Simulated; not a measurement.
# Counting the atoms in a cell of Ba₃PbO

Ba₃PbO (space group Pm3̄m, No. 221), with a = 5.413 Å. The picture shows the structure after relaxing cell and atoms with PBEsol.

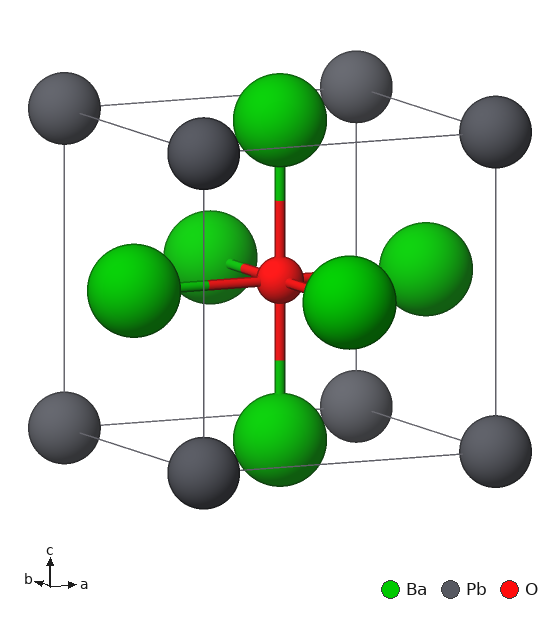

An atom on a face belongs half to this cell, one on an edge a quarter and one at a corner an eighth, since the neighbouring cells share it. That gives:

| element | place | drawn | share of each | atoms |
| --- | --- | --- | --- | --- |
| Ba | on a face | 6 | 1/2 | 3 |
| Pb | at a corner | 8 | 1/8 | 1 |
| O | inside | 1 | 1 | 1 |

So the cell holds 3 Ba, 1 Pb and 1 O, which is one formula unit of Ba₃PbO.

Its volume is 158.62 Å³ and the atoms in it weigh 635.18 u, so the density is 635.18 × 1.6605 / 158.62 = 6.65 g/cm³.

This arrangement was built for the calculation; it isn't taken from a measured crystal.

The run (cell relaxation, PBEsol, Ba3PbO, 5 atoms, k-mesh 8×8×8, cutoff 420 eV) took 4.1 s on 8 threads of Arm Neoverse V1, shared host.
